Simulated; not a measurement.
# Bands of black phosphorene bilayer along high-symmetry lines in an electric field

Black phosphorene bilayer; a = 4.320 Å and b = 3.306 Å in the plane. Calculated with the PBE functional (a plane-wave cutoff of 420 eV and 10 × 14 × 1 k-points). The field stands at right angles to the layer. Each panel has its zero at its own valence-band top.

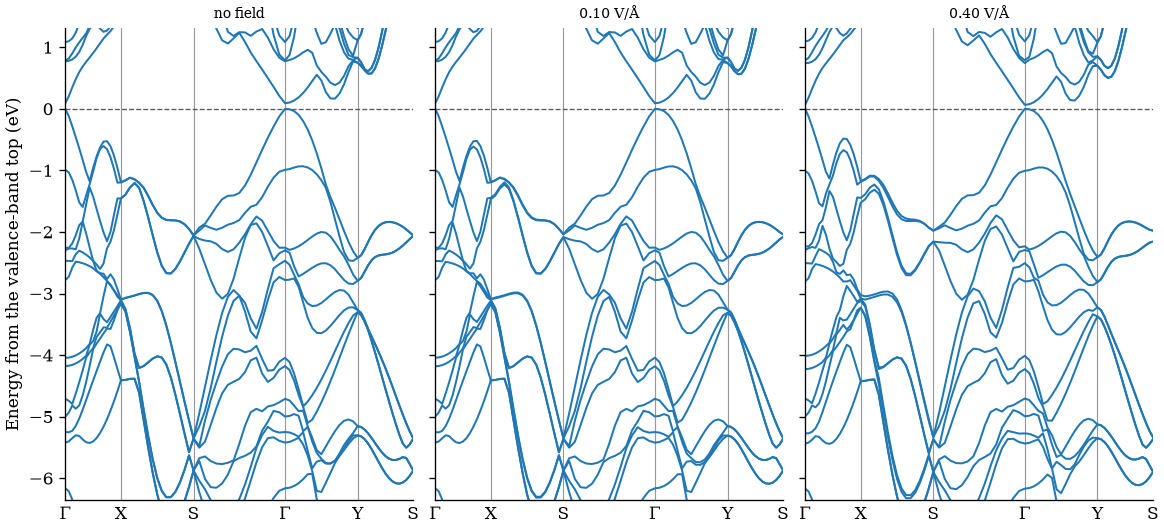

| field | gap on the path (eV) | smallest vertical gap (eV) | valence top | conduction bottom |
| --- | --- | --- | --- | --- |
| no field | 0.09 | 0.09 | Γ | Γ |
| 0.10 V/Å | 0.09 | 0.09 | Γ | Γ |
| 0.40 V/Å | 0.06 | 0.06 | Γ | Γ |

The gap on this path is largest with no field, 0.09 eV, and smallest with 0.40 V/Å, 0.06 eV.

Wall times of the underlying runs (PBE-D3(BJ), P, 8 atoms, k-mesh 10×14×1, cutoff 420 eV), all on 2 threads of Intel Xeon at 2.50GHz (Skylake/Cascade Lake), shared host:

| run | runs | wall time |
| --- | --- | --- |
| SCF, bands and DOS | 1 | 90 s |
| SCF and bands | 2 | 93 to 97 s each |
